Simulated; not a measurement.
# Barriers and T(E) in Si/CaF2/CoSi2, part 4 of 6

Aim: where the metal's Fermi level sits in the semiconductor's gap in Si/CaF2/CoSi2, and what the stack passes. The semiconductor is Si diamond(111), undoped, with its far face capped by hydrogen, and the metal is CoSi2 fluorite(111), with CaF2 fluorite(111) between them (whole trilayers). After relaxation the nearest pair at the metal is Si–F at 3.82 Å, at a slant, too long for a bond. The common net has a side of 3.882 Å, which strains the semiconductor by +0.4 %, the layer between by -0.4 % and the metal by +2.4 %, against typed lattice constants near PBE's. The first steps treat the bulk crystals alone.

PBE DFT, plane waves, PAW files (the session's first sound run).

So far. Step 4 (Relaxing the interfaces): The largest force component on a free atom ends at 0.012 eV/Å. At one or more of this run's solves the program warned of density in the dipole ramp over its bound, where dipole, forces and levels can be off.

## 5. The contact's transmission, atomic planes in the barrier 6, gap between the electrodes 10.87 Å

This step: PBE DFT, plane waves, PAW files; ballistic transmission by layer matching between semi-infinite leads.

System of this step: Si/CaF2/CoSi2. The cell holds 54 atoms: 38 Si, 4 F, 2 Ca, 9 Co and 1 H. Its edges and angles: a = 3.882 Å, b = 3.882 Å, c = 95.103 Å, α = 90.0°, β = 90.0°, γ = 120.0°. Regions: left electrode, 20 atoms (20 Si); barrier, 6 atoms (4 F and 2 Ca); right electrode, 27 atoms (18 Si and 9 Co). Vacuum lies along c.

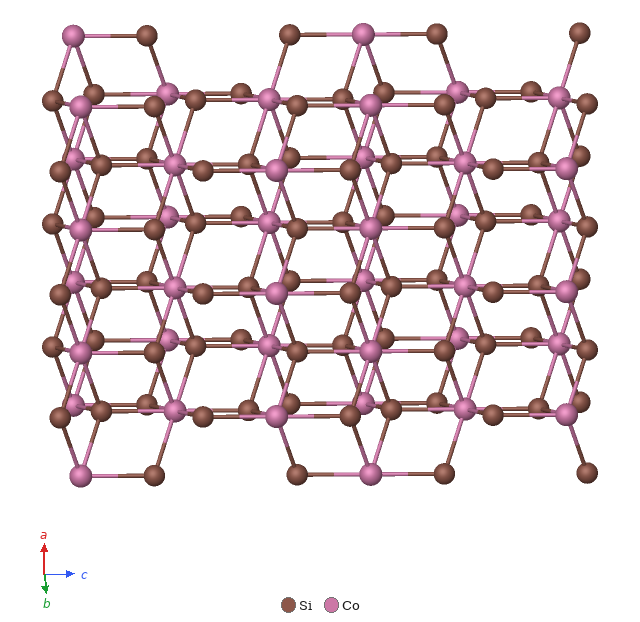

The cell of this step (silicon brown, fluorine blue, calcium yellow, cobalt pink, hydrogen grey). Drawn is a stretch of 17 Å of the 67 Å that the atoms span along c, seen along the normal of the ac plane, with neighbouring cells across it.

The semiconductor is one lead and the metal the other. The lead's open channels mark its band edges against the Fermi level.

The input, input.yaml:

```yaml
crystal:
  lattice:
    - [3.882, 0.0, 0.0]
    - [-1.941, 3.3619106175, 0.0]
    - [0.0, 0.0, 95.102785746]
  atoms:
    - { symbol: Si, position: [0.66666667, 0.33333333, 0.162981556] }
    - { symbol: Si, position: [0.0, 0.0, 0.171228631] }
    - { symbol: Si, position: [0.0, 0.0, 0.1961404178] }
    - { symbol: Si, position: [0.33333333, 0.66666667, 0.2043874928] }
    - { symbol: Si, position: [0.33333333, 0.66666667, 0.2292992797] }
    - { symbol: Si, position: [0.66666667, 0.33333333, 0.2375463547] }
    - { symbol: Si, position: [0.66666667, 0.33333333, 0.2624581415] }
    - { symbol: Si, position: [0.0, 0.0, 0.2707052165] }
    - { symbol: Si, position: [0.0, 0.0, 0.2956170033] }
    - { symbol: Si, position: [0.33333333, 0.66666667, 0.3038640783] }
    - { symbol: Si, position: [0.33333333, 0.66666667, 0.3287758652] }
    - { symbol: Si, position: [0.66666667, 0.33333333, 0.3370229402] }
    - { symbol: Si, position: [0.66666667, 0.33333333, 0.361934727] }
    - { symbol: Si, position: [0.0, 0.0, 0.370181802] }
    - { symbol: Si, position: [0.0, 0.0, 0.3950935889] }
    - { symbol: Si, position: [0.33333333, 0.66666667, 0.4033406638] }
    - { symbol: Si, position: [0.33333333, 0.66666667, 0.4282524507] }
    - { symbol: Si, position: [0.66666667, 0.33333333, 0.4364995257] }
    - { symbol: Si, position: [0.66666667, 0.33333333, 0.4615916203] }
    - { symbol: Si, position: [0.0, 0.0, 0.4683282603] }
    - { symbol: F, position: [0.33333333, 0.66666667, 0.4994889903] }
    - { symbol: Ca, position: [0.66666667, 0.33333333, 0.5082962702] }
    - { symbol: F, position: [0.0, 0.0, 0.5166086204] }
    - { symbol: F, position: [0.66666667, 0.33333333, 0.5331270984] }
    - { symbol: Ca, position: [0.0, 0.0, 0.5417183166] }
    - { symbol: F, position: [0.33333333, 0.66666667, 0.5500216877] }
    - { symbol: Si, position: [0.66666667, 0.33333333, 0.5825924306] }
    - { symbol: Co, position: [0.0, 0.0, 0.5888597966] }
    - { symbol: Si, position: [0.33333333, 0.66666667, 0.596547059] }
    - { symbol: Si, position: [0.0, 0.0, 0.613275257] }
    - { symbol: Co, position: [0.33333333, 0.66666667, 0.6209263951] }
    - { symbol: Si, position: [0.66666667, 0.33333333, 0.6285775332] }
    - { symbol: Si, position: [0.33333333, 0.66666667, 0.6453057312] }
    - { symbol: Co, position: [0.66666667, 0.33333333, 0.6529568693] }
    - { symbol: Si, position: [0.0, 0.0, 0.6606080074] }
    - { symbol: Si, position: [0.66666667, 0.33333333, 0.6773362054] }
    - { symbol: Co, position: [0.0, 0.0, 0.6849873435] }
    - { symbol: Si, position: [0.33333333, 0.66666667, 0.6926384816] }
    - { symbol: Si, position: [0.0, 0.0, 0.7093666797] }
    - { symbol: Co, position: [0.33333333, 0.66666667, 0.7170178177] }
    - { symbol: Si, position: [0.66666667, 0.33333333, 0.7246689558] }
    - { symbol: Si, position: [0.33333333, 0.66666667, 0.7413971539] }
    - { symbol: Co, position: [0.66666667, 0.33333333, 0.7490482919] }
    - { symbol: Si, position: [0.0, 0.0, 0.75669943] }
    - { symbol: Si, position: [0.66666667, 0.33333333, 0.7734276281] }
    - { symbol: Co, position: [0.0, 0.0, 0.7810787662] }
    - { symbol: Si, position: [0.33333333, 0.66666667, 0.7887299042] }
    - { symbol: Si, position: [0.0, 0.0, 0.8054581023] }
    - { symbol: Co, position: [0.33333333, 0.66666667, 0.8131092404] }
    - { symbol: Si, position: [0.66666667, 0.33333333, 0.8207603784] }
    - { symbol: Si, position: [0.33333333, 0.66666667, 0.8374885765] }
    - { symbol: Co, position: [0.66666667, 0.33333333, 0.8451397146] }
    - { symbol: Si, position: [0.0, 0.0, 0.8527908527] }
    - { symbol: H, position: [0.66666667, 0.33333333, 0.1472091473] }
kpoints:
  mp_grid: { grid: [8, 8, 1] }
scf:
  occupations: { method: fermi_dirac, width: 0.1 }
  max_iter: 150
hamiltonian:
  xc: pbe
efield:
  axis: 3
  dipole_correction: true
output:
  transmission:
    kmesh: [12, 12]
    e_range: [-2.5, 2.5]
    de: 0.05
    leads: [[8, 10], [39, 42]]
  dos: { projected: true, e_range: [-6, 5], de: 0.05 }
  write_potential: true
  write_density: true
  volumetric_format: npy
  elf: true
```

Command:

```sh
> dft run input.yaml --threads 8 --pin off --max-ram 24576MiB --backend cpu --events-out ev --progress --plain --runs-dir out
```

Numbers of over 12 decimals in the logs are rounded to 6 here.

The log of the run:

```text
[...]
Crystal: 54 atoms, lattice volume = 1241.180 Å³
Basis set: ecut = 420 eV, 24545 PW (Γ)
Bands: 231, of which v1, the nominal top of the filled ones, is band 177 counted from 1 (176 counted from 0)
Symmetry: 6 space group operations
[...]
k-points: 10 of 64 (time reversal used)
[...]
SCF iter   1: F=—  HF=-77200.027179 eV  |F-HF|=—  |Δ(HF+E_count)|=         —  Δρ=7.20e-3  dr2=1.28e1  ethr=1.77e-3  p=-0.066 e·Å  D=-9.58e-3 V/Å  ΔV_dip=0.91 eV  dr2_dipole=7.99e-2  V_vac-E_F(+/−)=4.66/3.75 eV  ⟨swp⟩=8.5  Hψ=12222  notcnv=0  defer=123
[...]
SCF iter  22: F=-77199.898158 eV  HF=-77199.898158 eV  |F-HF|=2.61e-8  |Δ(HF+E_count)|=   6.21e-9  Δρ=6.63e-7  dr2=3.72e-8  ethr=2.82e-11  p=-0.044 e·Å  D=-6.38e-3 V/Å  ΔV_dip=0.61 eV  dr2_dipole=1.99e-9  V_vac-E_F(+/−)=4.95/4.35 eV  ⟨swp⟩=17.9  Hψ=8817  notcnv=0
SCF 1 converged in 22 iterations: F = -77199.898158 eV  dr2 = 3.72e-8
[...]
transmission: 144 of 1368 steps passed
transmission: 276 of 1368 steps passed
[...]
transmission: 1368 of 1368 steps passed
WARN: The output density's exchange-correlation potential varies sharply where the density is thin. Do not read a vacuum level from v_tot or v_xc, or from such a field of the output density. On a cell that repeats whose density bears no net charge and no dipole along the vacuum's axis use v_es (v_loc + v_h of the components); under efield.dipole_correction with no amplitude use v_es + v_field, which holds any externa [...]
SCF converged after 22 iterations
Free energy (F): -77199.898158 eV
[...]
Internal energy: -77199.418989 eV  (E = F + TS)
E sigma→0 (E₀):  -77199.658574 eV
Entropy (-TS):   -0.479168 eV (-8.873 meV/atom)
Fermi energy:    4.611300 eV
Dipole field:    D = -0.006355 V/Å  (p = -0.043590 e·Å, saw-weighted, corrected)
Work function:   Φ+ = 4.9517 eV   Φ− = 4.3473 eV
[...]
--- Band table (eV; the first three rows and the last of 10) ---
  k-point 0: bands = [... 173 lower, 5.7758, 5.8381, 5.8381, 5.8795, 5.9094, 6.0125, 6.1013, 6.1667, ... 50 higher]
  k-point 1: bands = [... 173 lower, 5.3392, 5.4372, 5.7481, 5.7678, 5.9571, 6.0370, 6.0900, 6.1697, ... 50 higher]
  k-point 2: bands = [... 173 lower, 4.5448, 4.7246, 4.7265, 4.8421, 5.1429, 5.3118, 5.4161, 5.5133, ... 50 higher]
  k-point 9: bands = [... 173 lower, 3.9128, 4.0371, 4.1312, 4.1641, 4.1813, 4.1988, 4.4031, 4.6938, ... 50 higher]
--- Transmission ---
  basis      : 121 plane waves across, 72 finite elements along
  points     : 19, standing for a mesh of 12 x 12
  energies   : 101 from -2.500000 to 2.500000 eV about the Fermi level, 0.050000 eV apart; the leads are filled to 0.000000 eV, and channels, transmission and decay are at 0.000000 eV
  crystal 0  : Si2, at the sites [8, 10], period 3.1535 Å, over 28.38 Å; its Hamiltonian steps by up to 0.7 meV
    offset         : up to 0.0000 Å between an atom of the period and one for which it stands
    channels       : 0.000000e0 a spin
    conductance    : none, the energies end too early or step too widely for 300 K: set another output.transmission.e_range or a lower de, or, where they end at an eighth of basis.ecutwfc, a higher one
    slowest decay  : 0.0801 /Å at (0.0000, 0.0000)
  crystal 1  : Si2Co1, at the sites [39, 42], period 3.0462 Å, over 26.40 Å; its Hamiltonian steps by up to 11.0 meV
[...]
channels       : 1.270833e0 a spin
[...]
slowest decay  : 0.0350 /Å at (0.4167, 0.0833)
  junction   : crystal 0 to crystal 1, 29.69 to 66.67 Å
    transmission   : 0.000000e0 a spin
[...]
```

Elapsed: 4.7 min, on 8 threads of Arm Neoverse V2, shared host; peak memory 10 GiB.

The column dr2 measures how far the density is from self-consistency, as an energy; F and HF (Harris–Foulkes) agree once it is small.

Numbers from this step:

```yaml
free_energy: -77199.8982 eV
fermi_energy: 4.611 eV
level_to_which_the_leads_are_filled: 0 eV from the Fermi level
transmission_at_the_fermi_level_a_spin_zone_mean: 0
channels_of_the_lower_lead: 0
channels_of_the_upper_lead: 1.271
potential_step_in_the_lower_lead: 0.7 meV
potential_step_in_the_upper_lead: 11 meV
work_function_upper_face: 4.952 eV
work_function_lower_face: 4.347 eV
dipole_along_the_normal: -0.04359 e·Å
dipole_field: -0.006355 V/Å
```

One spin. Transmission, zone mean against energy, zero at the Fermi level:

| energy (eV) | transmission, zone mean |
| --- | --- |
| -2.5000 | 1.3e-5 |
| -2.3000 | 4.9e-5 |
| -2.2500 | 2.4e-5 |
| -2.0000 | 5.4e-6 |
| -1.7500 | 3.9e-6 |
| -1.5000 | 3.1e-6 |
| -1.4500 | 4.6e-5 |
| -1.2500 | 1.8e-6 |
| -1.0000 | 1.8e-6 |
| -0.7500 | 2.0e-6 |
| -0.5000 | 1.3e-6 |
| -0.2500 | 0 |
| 0.0000 | 0 |
| 0.2500 | 0 |
| 0.5000 | 3.0e-8 |
| 0.7500 | 1.9e-8 |
| 1.0000 | 1.6e-7 |
| 1.2500 | 2.8e-7 |
| 1.5000 | 7.5e-6 |
| 1.7500 | 1.7e-5 |
| 2.0000 | 2.0e-5 |
| 2.2500 | 1.5e-4 |
| 2.4500 | 8.5e-5 |
| 2.5000 | 7.1e-5 |

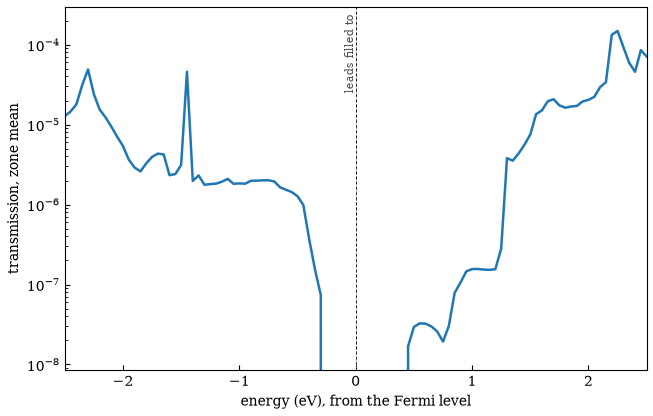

Transmission, zone mean against energy.

One spin. Open channels, zone mean against energy, zero at the Fermi level:

| energy (eV) | lower lead | upper lead |
| --- | --- | --- |
| -2.5000 | 1.59 | 1.27 |
| -2.2500 | 1.63 | 1.23 |
| -2.0000 | 1.59 | 1.55 |
| -1.7500 | 1.30 | 1.88 |
| -1.5000 | 1.06 | 1.98 |
| -1.2500 | 0.854 | 1.40 |
| -1.0000 | 0.562 | 1.63 |
| -0.7500 | 0.312 | 1.88 |
| -0.5000 | 0.146 | 1.79 |
| -0.2500 | 0 | 1.62 |
| 0.0000 | 0 | 1.27 |
| 0.2500 | 0 | 1.15 |
| 0.5000 | 0.125 | 0.986 |
| 0.7500 | 0.333 | 0.736 |
| 1.0000 | 0.75 | 0.597 |
| 1.2500 | 0.986 | 0.556 |
| 1.5000 | 1.36 | 0.799 |
| 1.7500 | 1.99 | 0.965 |
| 2.0000 | 2.15 | 1.17 |
| 2.2500 | 2.25 | 1.58 |
| 2.5000 | 1.74 | 1.83 |

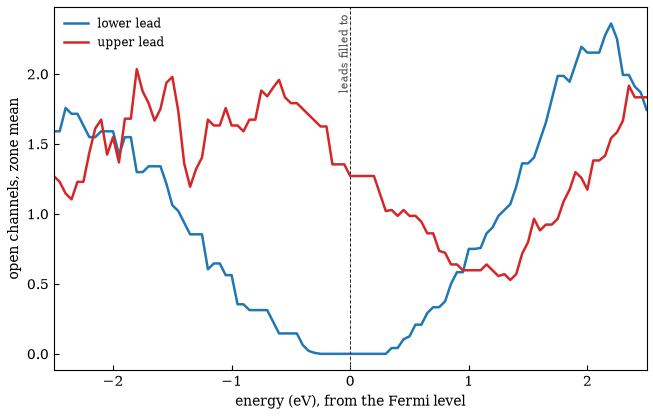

Open channels, zone mean, plotted against energy.

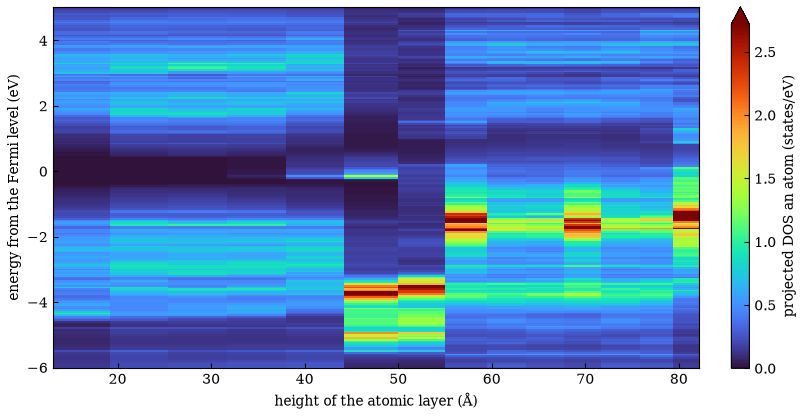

Projected DOS an atom over height of the atomic layer and energy from the Fermi level. Layers: H Si Si Si Si Si Si Si Si Si Si Si Si Si Si Si Si Si Si Si Si F Ca F F Ca F Si Co Si Si Co Si Si Co Si Si Co Si Si Co Si Si Co Si Si Co Si Si Co Si Si Co Si; projections on atoms miss part of the total, and the computed bands can run out at the top of the range; a column is the mean of 4 neighbouring layers, the last of those left over.

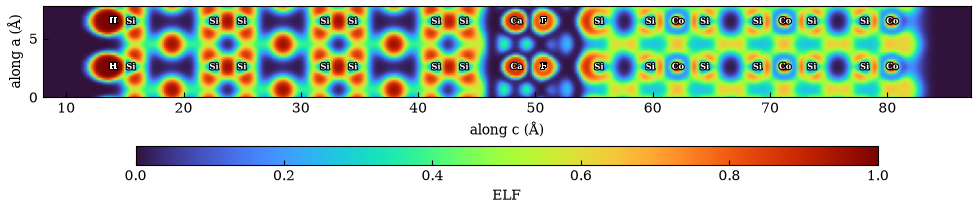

ELF in the ca plane at fractional y = 0.333, with atoms of Si and Ca and F and Co and H within 0.2 Å of it. It is the smooth field of the valence electrons, not physical close to the nuclei. The far vacuum is left out of the map.

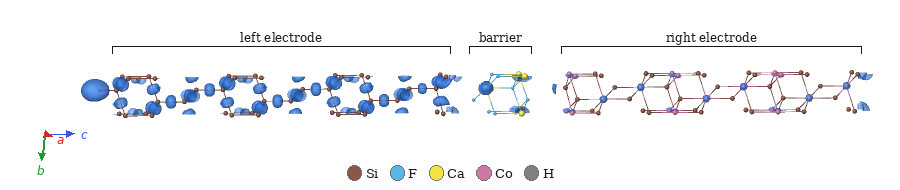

Surface of ELF = 0.85. Bonds to atoms that aren't drawn are left out. H lies hidden behind other atoms in this view.

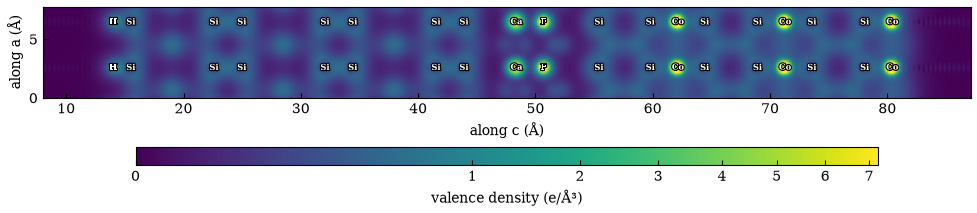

Valence density in the ca plane at fractional y = 0.333, with atoms of Si and Ca and F and Co and H within 0.2 Å of it. It is the smooth field of the valence electrons, not physical close to the nuclei. The colour scale is stretched toward low values. The far vacuum is left out of the map.

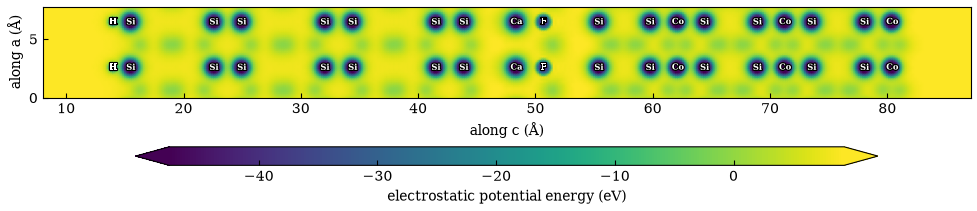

Electrostatic potential energy in the ca plane at fractional y = 0.333, with atoms of Si and Ca and F and Co and H within 0.2 Å of it. With pseudopotentials it is smooth inside the atoms' cores, unlike the true potential. The far vacuum is left out of the map.

The semiconductor's channels close between -0.30 and +0.35 eV. In the worse lead the potential repeats within 11 meV, which the program lets pass.

(Part 4 of 6 ends here.)

[Logs are printed without paths, hosts, clocks, repeated set-up lines and the standing remarks that a program may print on its own settings, such as how far it seeks lower states.]

[Hosts, paths, dates, database ids (printed as entryN), source tags and the programs' standing remarks are cut or masked in the printed files.]
